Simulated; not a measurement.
# B$_{2}$AsN$_{2}$H$_{7}$: nudged elastic band

- system: B$_{2}$AsN$_{2}$H$_{7}$, SMILES BNB(N)[AsH2]
- method: RKS PBE-D4/def2-SVP

One setting was made poor on purpose. It belongs to a series of runs on one base structure; here: band between the two ends.

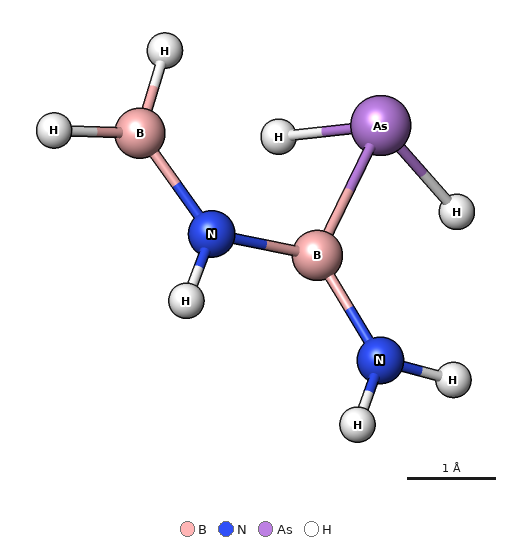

Figure 1. The starting structure (ball-and-stick view, seen at a tilt).

### Input file
```yaml
crystal:
  periodic: [false, false, false]
  atoms:
    - { symbol: B, position_ang: [-0.263638, 1.129626, 1.771245] }
    - { symbol: "N", position_ang: [-0.716259, 0.728975, 0.495406] }
    - { symbol: B, position_ang: [-0.157203, -0.289883, -0.385009] }
    - { symbol: "N", position_ang: [-0.788594, -0.590152, -1.607185] }
    - { symbol: As, position_ang: [1.483788, -1.388706, 0.237576] }
    - { symbol: H, position_ang: [0.715511, 0.591212, 2.253496] }
    - { symbol: H, position_ang: [-0.860257, 2.005862, 2.370608] }
    - { symbol: H, position_ang: [-1.548847, 1.215723, 0.141502] }
    - { symbol: H, position_ang: [-0.420028, -1.276323, -2.263468] }
    - { symbol: H, position_ang: [-1.648275, -0.140142, -1.930215] }
    - { symbol: H, position_ang: [1.833035, -1.846747, -1.195289] }
    - { symbol: H, position_ang: [2.447767, -0.194643, 0.145333] }
basis:
  gaussian: { orbitals: def2-SVP }
hamiltonian:
  xc: pbe
  dispersion: d4
neb:
  order_check: false
  images: 9
  f_tol: 0.05
  max_iterations: 60
  initial_path: idpp
  max_displacement: 0.5
  optimiser: lbfgs
  final_atoms:
    - { symbol: B, position_ang: [-0.26775815, 1.12723023, 1.77356729] }
    - { symbol: "N", position_ang: [-0.71272767, 0.73270153, 0.49314731] }
    - { symbol: B, position_ang: [-0.15543475, -0.2878772, -0.38596109] }
    - { symbol: "N", position_ang: [-0.79010345, -0.59108464, -1.60574041] }
    - { symbol: As, position_ang: [1.48763659, -1.38314426, 0.23632246] }
    - { symbol: H, position_ang: [0.70459161, 0.58086596, 2.26085908] }
    - { symbol: H, position_ang: [-0.86227227, 2.00536091, 2.37237641] }
    - { symbol: H, position_ang: [-1.53920312, 1.22577222, 0.13393443] }
    - { symbol: H, position_ang: [-1.6523792, -0.14410761, -1.92612595] }
    - { symbol: H, position_ang: [-0.42468227, -1.28051697, -2.26035567] }
    - { symbol: H, position_ang: [1.83440013, -1.84845468, -1.19487632] }
    - { symbol: H, position_ang: [2.45493253, -0.19194349, 0.13685245] }
```

Run on 2 threads of AMD EPYC (Zen 5), 16 GiB of memory available, shared host.

Launched with:
```bash
dft run input.yaml --threads 2 --pin off --max-ram 3072MiB --backend cpu --events-out ev --progress --plain --runs-dir out
```

### Output
```
Engine: dft, x86_64-unknown-linux-gnu
Functional definition: PBE
  parameter kappa = 0.804
  parameter beta = 0.06672455060314922
  exchange = pbe_x(kappa = kappa, mu = beta*pi^2/3)
  correlation = pbe_c(beta = beta)
1421 factors; their error is unknown
mean field evaluation 1: about -65252.7064 eV, gradient 7.6e1 eV
mean field evaluation 2: about -65210.6308 eV, gradient 1.4e2 eV
mean field evaluation 4: about -65264.6734 eV, gradient 8.7e0 eV
mean field evaluation 8: about -65264.9045 eV, gradient 9.7e-2 eV
mean field evaluation 16: about -65264.8309 eV, gradient 2.1e-4 eV
mean field -65264.83093761 eV, -2398.4382988657 hartree, gradient 3.4e-5 eV, S^2 0.000000; 0 other end points of the search recorded, 0 dependent functions left out
the calculation of the forces begins
reference -65264.83097681 eV, -2398.4383003063 hartree; 32, 32 occupied and 91, 91 virtual orbitals, 1421 factors
1421 factors; their error is unknown
mean field evaluation 32: about -65264.8310 eV, gradient 2.2e-3 eV
mean field -65264.83104499 eV, -2398.4383028119 hartree, gradient 3.4e-5 eV, S^2 0.000000; 0 other end points of the search recorded, 0 dependent functions left out
[... from here on the field's lines of each further geometry are left out, up to the last ...]
NEB iter   1: max|band force component| = 1.609e0 eV/Å  barrier→ = 1.0986 eV  barrier← = 1.0987 eV  Δτ_max = 0.0271 Å  (327 SCF iters)
NEB iter   2: max|band force component| = 6.481e-1 eV/Å  barrier→ = 1.0668 eV  barrier← = 1.0669 eV  Δτ_max = 0.0072 Å  (279 SCF iters)
NEB iter   3: max|band force component| = 4.537e-1 eV/Å  barrier→ = 1.0548 eV  barrier← = 1.0548 eV  CI = image 5  Δτ_max = 0.0081 Å  (270 SCF iters)
NEB iter   4: max|band force component| = 4.034e-1 eV/Å  barrier→ = 1.0465 eV  barrier← = 1.0465 eV  CI = image 5  Δτ_max = 0.0236 Å  (271 SCF iters)
NEB iter   5: max|band force component| = 6.124e-1 eV/Å  barrier→ = 1.0328 eV  barrier← = 1.0328 eV  CI = image 5  Δτ_max = 0.0116 Å  (279 SCF iters)
NEB iter   6: max|band force component| = 3.214e-1 eV/Å  barrier→ = 1.0251 eV  barrier← = 1.0252 eV  CI = image 5  Δτ_max = 0.0066 Å  (279 SCF iters)
NEB iter   7: max|band force component| = 3.570e-1 eV/Å  barrier→ = 1.0205 eV  barrier← = 1.0206 eV  CI = image 5  Δτ_max = 0.0070 Å  (239 SCF iters)
NEB iter   8: max|band force component| = 3.867e-1 eV/Å  barrier→ = 1.0154 eV  barrier← = 1.0154 eV  CI = image 5  Δτ_max = 0.0066 Å  (257 SCF iters)
NEB iter   9: max|band force component| = 3.148e-1 eV/Å  barrier→ = 1.0108 eV  barrier← = 1.0108 eV  CI = image 5  Δτ_max = 0.0743 Å  (240 SCF iters)
NEB iter  10: max|band force component| = 7.495e-1 eV/Å  barrier→ = 0.9631 eV  barrier← = 0.9632 eV  CI = image 5  Δτ_max = 0.0123 Å  (274 SCF iters)
NEB iter  11: max|band force component| = 4.215e-1 eV/Å  barrier→ = 0.9534 eV  barrier← = 0.9534 eV  CI = image 5  Δτ_max = 0.0045 Å  (287 SCF iters)
NEB iter  12: max|band force component| = 3.790e-1 eV/Å  barrier→ = 0.9494 eV  barrier← = 0.9494 eV  CI = image 5  Δτ_max = 0.0451 Å  (231 SCF iters)
NEB iter  13: max|band force component| = 5.029e-1 eV/Å  barrier→ = 0.9146 eV  barrier← = 0.9146 eV  CI = image 5  Δτ_max = 0.0086 Å  (276 SCF iters)
NEB iter  14: max|band force component| = 3.493e-1 eV/Å  barrier→ = 0.9093 eV  barrier← = 0.9094 eV  CI = image 5  Δτ_max = 0.0050 Å  (288 SCF iters)
NEB iter  15: max|band force component| = 3.474e-1 eV/Å  barrier→ = 0.9055 eV  barrier← = 0.9056 eV  CI = image 5  Δτ_max = 0.1932 Å  (227 SCF iters)
NEB iter  16: max|band force component| = 2.268e0 eV/Å  barrier→ = 0.9960 eV  barrier← = 0.9960 eV  CI = image 5  Δτ_max = 0.0393 Å  (286 SCF iters)
NEB iter  17: max|band force component| = 7.196e-1 eV/Å  barrier→ = 0.8739 eV  barrier← = 0.8740 eV  CI = image 5  Δτ_max = 0.0192 Å  (282 SCF iters)
NEB iter  18: max|band force component| = 4.509e-1 eV/Å  barrier→ = 0.8572 eV  barrier← = 0.8573 eV  CI = image 5  Δτ_max = 0.0176 Å  (288 SCF iters)
NEB iter  19: max|band force component| = 2.983e-1 eV/Å  barrier→ = 0.8480 eV  barrier← = 0.8481 eV  CI = image 5  Δτ_max = 0.0216 Å  (257 SCF iters)
NEB iter  20: max|band force component| = 3.020e-1 eV/Å  barrier→ = 0.8396 eV  barrier← = 0.8397 eV  CI = image 5  Δτ_max = 0.0056 Å  (267 SCF iters)
NEB iter  21: max|band force component| = 1.116e-1 eV/Å  barrier→ = 0.8367 eV  barrier← = 0.8367 eV  CI = image 5  Δτ_max = 0.0064 Å  (239 SCF iters)
NEB iter  22: max|band force component| = 1.491e-1 eV/Å  barrier→ = 0.8351 eV  barrier← = 0.8352 eV  CI = image 5  Δτ_max = 0.0028 Å  (248 SCF iters)
NEB iter  23: max|band force component| = 8.687e-2 eV/Å  barrier→ = 0.8341 eV  barrier← = 0.8341 eV  CI = image 5  Δτ_max = 0.0119 Å  (203 SCF iters)
NEB iter  24: max|band force component| = 2.371e-1 eV/Å  barrier→ = 0.8326 eV  barrier← = 0.8326 eV  CI = image 5  Δτ_max = 0.0043 Å  (268 SCF iters)
NEB iter  25: max|band force component| = 7.706e-2 eV/Å  barrier→ = 0.8308 eV  barrier← = 0.8309 eV  CI = image 5  Δτ_max = 0.0050 Å  (218 SCF iters)
NEB iter  26: max|band force component| = 8.977e-2 eV/Å  barrier→ = 0.8300 eV  barrier← = 0.8300 eV  CI = image 5  Δτ_max = 0.0018 Å  (242 SCF iters)
NEB iter  27: max|band force component| = 5.685e-2 eV/Å  barrier→ = 0.8293 eV  barrier← = 0.8294 eV  CI = image 5  Δτ_max = 0.0067 Å  (208 SCF iters)
NEB iter  28: max|band force component| = 1.686e-1 eV/Å  barrier→ = 0.8289 eV  barrier← = 0.8289 eV  CI = image 5  Δτ_max = 0.0031 Å  (264 SCF iters)
NEB iter  29: max|band force component| = 6.630e-2 eV/Å  barrier→ = 0.8276 eV  barrier← = 0.8277 eV  CI = image 5  Δτ_max = 0.0044 Å  (213 SCF iters)
NEB iter  30: max|band force component| = 8.887e-2 eV/Å  barrier→ = 0.8270 eV  barrier← = 0.8270 eV  CI = image 5  Δτ_max = 0.0018 Å  (235 SCF iters)
the calculation of the forces begins
reference -65264.76773797 eV, -2398.4359763221 hartree; 32, 32 occupied and 91, 91 virtual orbitals, 1421 factors
1421 factors; their error is unknown
mean field evaluation 2176: about -65264.0066 eV, gradient 3.9e-5 eV
mean field -65264.00660432 eV, -2398.4080051762 hartree, gradient 1.2e-5 eV, S^2 0.000000; 1 other end points of the search recorded, 0 dependent functions left out
the calculation of the forces begins
reference -65264.00664318 eV, -2398.4080066043 hartree; 32, 32 occupied and 91, 91 virtual orbitals, 1421 factors
NEB iter  31: max|band force component| = 4.923e-2 eV/Å  barrier→ = 0.8265 eV  barrier← = 0.8265 eV  CI = image 5  Δτ_max = 0.0000 Å  (482 SCF iters)
```

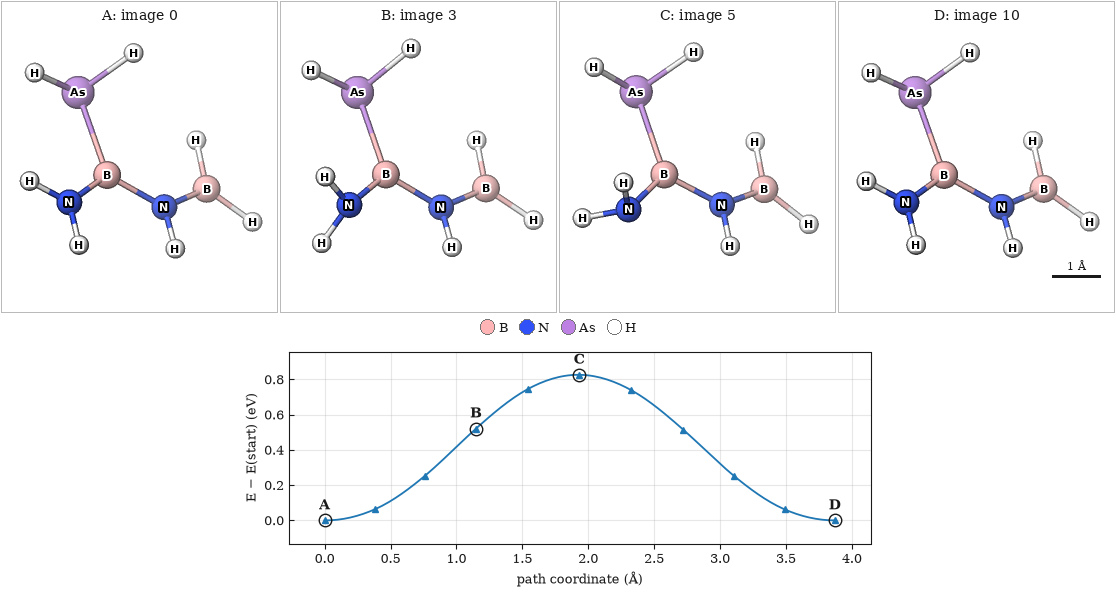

Figure 2. Images of the last band (counted from 0; ball-and-stick, seen at a tilt) above the energy along the path; the line is a cubic interpolation that uses the forces. The highest image is number 5, 0.826 eV above the start and 0.827 eV above the end (the climbing image); start and end have the same energy. The path is 3.87 Å long. The band converged in 31 iterations.

```
Total energy: -65264.27154588 eV, -2398.4177415991 hartree
Atom 0 at    -0.141586     1.332511     1.672038 Å, force     0.005311     0.001441     0.000472 eV/Å
Atom 1 at    -0.553996     0.924436     0.375702 Å, force    -0.009899     0.005931    -0.002216 eV/Å
Atom 2 at    -0.220359    -0.241184    -0.404868 Å, force    -0.038023     0.019922    -0.019163 eV/Å
Atom 3 at    -0.985839    -0.403668    -1.657433 Å, force     0.029677    -0.030454     0.005223 eV/Å
Atom 4 at     1.140701    -1.592586     0.409170 Å, force    -0.013472    -0.015203    -0.009489 eV/Å
Atom 5 at     0.664961     0.661490     2.286707 Å, force     0.003230    -0.009079    -0.016540 eV/Å
Atom 6 at    -0.617339     2.344388     2.150363 Å, force     0.020638     0.009590     0.016098 eV/Å
Atom 7 at    -1.263289     1.499236    -0.099239 Å, force    -0.002870     0.016612     0.007654 eV/Å
Atom 8 at    -0.356705    -0.424985    -2.473223 Å, force     0.022871    -0.033460     0.033360 eV/Å
Atom 9 at    -1.466475    -1.314343    -1.692374 Å, force     0.052833    -0.015066     0.013232 eV/Å
Atom 10 at     1.547058    -2.220608    -0.935817 Å, force    -0.035397     0.048500    -0.038578 eV/Å
Atom 11 at     2.329870    -0.619885     0.402976 Å, force    -0.034898     0.001264     0.009946 eV/Å
Dipole moment:    -0.158561     0.007071    -0.425273 e Å
this run last wrote the band of iteration 31 to [file]
```

### The last band as extended XYZ (Å, eV, eV/Å)
```
12
Properties=species:S:1:pos:R:3:forces:R:3 image=0 energy=-65265.09799
B    -0.2636    1.1296    1.7712   -0.0102   0.0055   0.0005
N    -0.7163    0.7290    0.4954    0.0088  -0.0074  -0.0026
B    -0.1572   -0.2899   -0.3850   -0.0011   0.0056  -0.0015
N    -0.7886   -0.5902   -1.6072    0.0017   0.0000  -0.0019
As    1.4838   -1.3887    0.2376   -0.0002  -0.0008   0.0002
H     0.7155    0.5912    2.2535   -0.0009  -0.0042  -0.0010
H    -0.8603    2.0059    2.3706    0.0017   0.0015   0.0021
H    -1.5488    1.2157    0.1415    0.0028   0.0015   0.0022
H    -0.4200   -1.2763   -2.2635   -0.0014   0.0000   0.0001
H    -1.6483   -0.1401   -1.9302   -0.0030  -0.0027   0.0014
H     1.8330   -1.8467   -1.1953    0.0000  -0.0008   0.0009
H     2.4478   -0.1946    0.1453    0.0018   0.0018  -0.0006
12
Properties=species:S:1:pos:R:3:forces:R:3 image=1 energy=-65265.03505
B    -0.2582    1.1658    1.7542   -0.0052  -0.0064  -0.0016
N    -0.7231    0.7415    0.4897    0.0050   0.0012  -0.0030
B    -0.1541   -0.2653   -0.3979    0.0001  -0.0157   0.0177
N    -0.7912   -0.5654   -1.6212    0.0168  -0.0573   0.0142
As    1.4373   -1.4090    0.2594    0.0233  -0.0016  -0.0031
H     0.6799    0.5872    2.2709    0.0030  -0.0020  -0.0090
H    -0.7964    2.1094    2.3048   -0.0199  -0.0224   0.0143
H    -1.5088    1.2750    0.0983   -0.0212  -0.0142   0.0160
H    -0.3471   -1.1115   -2.3569   -0.0402  -0.1866   0.0910
H    -1.7638   -0.3298   -1.8285    0.0414   0.2313  -0.0812
H     1.7928   -1.9417   -1.1435    0.0124   0.0365  -0.0232
H     2.5097   -0.3113    0.2048   -0.0155   0.0372  -0.0320
12
Properties=species:S:1:pos:R:3:forces:R:3 image=2 energy=-65264.84370
B    -0.2413    1.2042    1.7392   -0.0221  -0.0180  -0.0035
N    -0.7129    0.7702    0.4783   -0.0293  -0.0182   0.0066
B    -0.1566   -0.2386   -0.4118    0.0161  -0.0118   0.0177
N    -0.7954   -0.5053   -1.6535    0.0913  -0.1387   0.0340
As    1.3707   -1.4395    0.2831    0.0554   0.0257  -0.0145
H     0.6641    0.5994    2.2839   -0.0060  -0.0117  -0.0206
H    -0.7394    2.1877    2.2568   -0.0206  -0.0247   0.0142
H    -1.4560    1.3377    0.0534   -0.0509  -0.0182   0.0349
H    -0.2978   -0.9460   -2.4246   -0.0049  -0.3604   0.1122
H    -1.8088   -0.5849   -1.7513   -0.0818   0.4661  -0.1069
H     1.7386   -2.0235   -1.0932    0.0253   0.0626  -0.0418
H     2.5120   -0.4166    0.2738    0.0275   0.0475  -0.0323
12
Properties=species:S:1:pos:R:3:forces:R:3 image=3 energy=-65264.57641
B    -0.2142    1.2447    1.7235   -0.0329  -0.0246   0.0051
N    -0.6792    0.8134    0.4565   -0.0719  -0.0395   0.0258
B    -0.1715   -0.2245   -0.4201    0.0257   0.0142  -0.0039
N    -0.8338   -0.4237   -1.6863    0.1584  -0.0881  -0.0046
As    1.2932   -1.4840    0.3142    0.0591   0.0475  -0.0333
H     0.6612    0.6174    2.2907   -0.0119  -0.0175  -0.0209
H    -0.6923    2.2474    2.2216   -0.0028  -0.0119   0.0121
H    -1.3936    1.3974    0.0042   -0.0566  -0.0105   0.0408
H    -0.2768   -0.7887   -2.4584    0.0788  -0.4150   0.0772
H    -1.7586   -0.8625   -1.6964   -0.2193   0.4441  -0.0355
H     1.6784   -2.0949   -1.0440    0.0207   0.0692  -0.0525
H     2.4643   -0.4971    0.3283    0.0527   0.0320  -0.0103
12
Properties=species:S:1:pos:R:3:forces:R:3 image=4 energy=-65264.35329
B    -0.1797    1.2885    1.7026   -0.0205  -0.0157   0.0124
N    -0.6239    0.8669    0.4224   -0.0626  -0.0289   0.0272
B    -0.1956   -0.2268   -0.4180   -0.0047   0.0303  -0.0250
N    -0.9100   -0.3806   -1.6897    0.1070   0.0012  -0.0360
As    1.2153   -1.5378    0.3558    0.0262   0.0252  -0.0355
H     0.6631    0.6389    2.2919   -0.0055  -0.0149  -0.0145
H    -0.6524    2.2986    2.1883    0.0141   0.0034   0.0173
H    -1.3288    1.4500   -0.0479   -0.0345   0.0000   0.0263
H    -0.2925   -0.6164   -2.4730    0.1157  -0.2831   0.0412
H    -1.6310   -1.1143   -1.6738   -0.1535   0.2071   0.0365
H     1.6145   -2.1602   -0.9925   -0.0021   0.0602  -0.0526
H     2.3981   -0.5620    0.3679    0.0204   0.0151   0.0026
12
Properties=species:S:1:pos:R:3:forces:R:3 image=5 energy=-65264.27151
B    -0.1416    1.3325    1.6720    0.0053   0.0014   0.0005
N    -0.5540    0.9244    0.3757   -0.0099   0.0059  -0.0022
B    -0.2204   -0.2412   -0.4049   -0.0380   0.0199  -0.0192
N    -0.9858   -0.4037   -1.6574    0.0297  -0.0305   0.0052
As    1.1407   -1.5926    0.4092   -0.0135  -0.0152  -0.0095
H     0.6650    0.6615    2.2867    0.0032  -0.0091  -0.0165
H    -0.6173    2.3444    2.1504    0.0206   0.0096   0.0161
H    -1.2633    1.4992   -0.0992   -0.0029   0.0166   0.0077
H    -0.3567   -0.4250   -2.4732    0.0229  -0.0335   0.0334
H    -1.4665   -1.3143   -1.6924    0.0528  -0.0151   0.0132
H     1.5471   -2.2206   -0.9358   -0.0354   0.0485  -0.0386
H     2.3299   -0.6199    0.4030   -0.0349   0.0013   0.0099
12
Properties=species:S:1:pos:R:3:forces:R:3 image=6 energy=-65264.35927
B    -0.1067    1.3698    1.6313    0.0264   0.0146  -0.0194
N    -0.4846    0.9689    0.3234    0.0394   0.0337  -0.0330
B    -0.2313   -0.2659   -0.3837   -0.0434  -0.0089   0.0072
N    -1.0084   -0.4764   -1.6075   -0.0077  -0.0997   0.0580
As    1.0758   -1.6433    0.4806   -0.0434  -0.0492   0.0302
H     0.6639    0.6828    2.2745    0.0089  -0.0038  -0.0241
H    -0.5846    2.3863    2.0992    0.0241   0.0106   0.0020
H    -1.1943    1.5427   -0.1517    0.0276   0.0337  -0.0091
H    -0.4982   -0.2179   -2.4626   -0.1406   0.2192   0.0289
H    -1.3060   -1.4469   -1.7480    0.2473  -0.1734  -0.0483
H     1.4795   -2.2803   -0.8637   -0.0582   0.0325  -0.0120
H     2.2719   -0.6751    0.4423   -0.0805  -0.0094   0.0194
12
Properties=species:S:1:pos:R:3:forces:R:3 image=7 energy=-65264.58219
B    -0.0778    1.4001    1.5910    0.0257   0.0141  -0.0323
N    -0.4312    0.9974    0.2790    0.0389   0.0272  -0.0382
B    -0.2297   -0.2872   -0.3661   -0.0170  -0.0283   0.0288
N    -0.9615   -0.5530   -1.5778    0.0798  -0.1513   0.0584
As    1.0114   -1.6865    0.5554   -0.0571  -0.0586   0.0594
H     0.6605    0.7018    2.2603    0.0078  -0.0020  -0.0310
H    -0.5465    2.4287    2.0437    0.0328   0.0149  -0.0190
H    -1.1221    1.5860   -0.2040    0.0465   0.0478  -0.0206
H    -0.7029   -0.0424   -2.4264   -0.3637   0.3162   0.0693
H    -1.1515   -1.5255   -1.8187    0.3607  -0.1735  -0.1209
H     1.4087   -2.3424   -0.7848   -0.0630   0.0111   0.0183
H     2.2194   -0.7322    0.4823   -0.0914  -0.0178   0.0277
12
Properties=species:S:1:pos:R:3:forces:R:3 image=8 energy=-65264.84591
B    -0.0534    1.4267    1.5570    0.0118   0.0080  -0.0236
N    -0.4012    1.0118    0.2500    0.0023   0.0039  -0.0150
B    -0.2184   -0.2986   -0.3582    0.0065  -0.0171   0.0147
N    -0.8715   -0.5985   -1.5818    0.1336  -0.0911   0.0024
As    0.9462   -1.7173    0.6215   -0.0501  -0.0361   0.0456
H     0.6565    0.7181    2.2465    0.0002  -0.0036  -0.0231
H    -0.4941    2.4774    1.9874    0.0420   0.0236  -0.0282
H    -1.0527    1.6261   -0.2539    0.0443   0.0413  -0.0241
H    -0.9450    0.0679   -2.3514   -0.4210   0.1899   0.1274
H    -0.9968   -1.5583   -1.8968    0.3366  -0.0766  -0.1404
H     1.3284   -2.4125   -0.7044   -0.0472  -0.0154   0.0324
H     2.1790   -0.7981    0.5181   -0.0591  -0.0267   0.0318
12
Properties=species:S:1:pos:R:3:forces:R:3 image=9 energy=-65265.03520
B    -0.0341    1.4551    1.5300    0.0006   0.0030  -0.0098
N    -0.4047    1.0176    0.2389   -0.0154  -0.0066   0.0042
B    -0.2077   -0.2968   -0.3597    0.0086   0.0030   0.0008
N    -0.7967   -0.6039   -1.6029    0.0501  -0.0250  -0.0212
As    0.8814   -1.7313    0.6697   -0.0238  -0.0057   0.0108
H     0.6447    0.7324    2.2359   -0.0067  -0.0038  -0.0070
H    -0.4140    2.5422    1.9264    0.0340   0.0204  -0.0202
H    -1.0017    1.6602   -0.2956    0.0215   0.0211  -0.0152
H    -1.1726    0.0933   -2.2480   -0.2284   0.0267   0.0977
H    -0.8113   -1.5475   -1.9855    0.1915   0.0155  -0.0874
H     1.2319   -2.4919   -0.6285   -0.0219  -0.0224   0.0205
H     2.1617   -0.8845    0.5531   -0.0101  -0.0262   0.0268
12
Properties=species:S:1:pos:R:3:forces:R:3 image=10 energy=-65265.09803
B    -0.2695    1.1234    1.7757    0.0034   0.0014   0.0013
N    -0.7145    0.7297    0.4951    0.0019   0.0074   0.0002
B    -0.1549   -0.2877   -0.3863    0.0045   0.0055  -0.0045
N    -0.7898   -0.5908   -1.6060    0.0033  -0.0027  -0.0021
As    1.4920   -1.3790    0.2326    0.0081  -0.0111   0.0013
H     0.7049    0.5792    2.2612   -0.0009  -0.0034  -0.0003
H    -0.8662    1.9987    2.3766   -0.0016  -0.0003  -0.0039
H    -1.5428    1.2209    0.1374   -0.0052   0.0009   0.0049
H    -1.6537   -0.1459   -1.9248   -0.0022  -0.0030   0.0025
H    -0.4229   -1.2780   -2.2621    0.0012   0.0021  -0.0014
H     1.8389   -1.8409   -1.1997   -0.0036  -0.0001   0.0014
H     2.4556   -0.1847    0.1343   -0.0089   0.0034   0.0006
```

### Summary

```csv
quantity,value
outcome,converged
"highest image above the start",0.827 eV
"highest image above the end",0.827 eV
wall time,3.8 min (CPU time 7.4 min)
peak memory,0.2 GiB
```

### Notes

A deliberately poor setting: step length. Whether the highest image is a saddle point, and of what order, was not checked.
